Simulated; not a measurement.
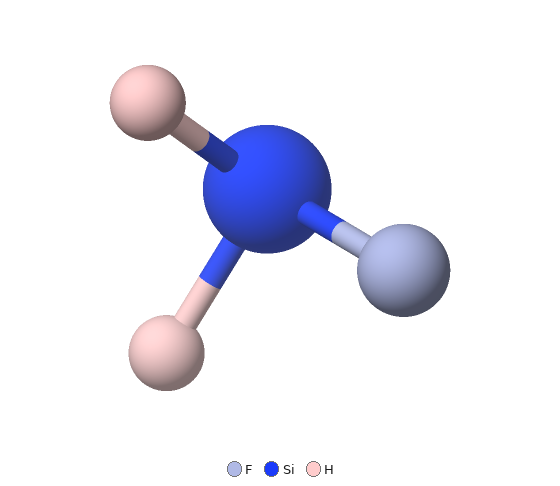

Charge −1, singlet. Geometry: atoms displaced at random (about 0.015 Å) from a stationary point of GFN2-xTB. Method: RHF-CCSD(T), frozen core/def2-TZVPPD.

Question: What is the T1 diagnostic?

Answer: 0.014.

Time and hardware: the CCSD(T)/def2-TZVPPD run behind this (4 atoms in its input) took 9.5 s on 4 threads (processor not recorded). The program was a development build.
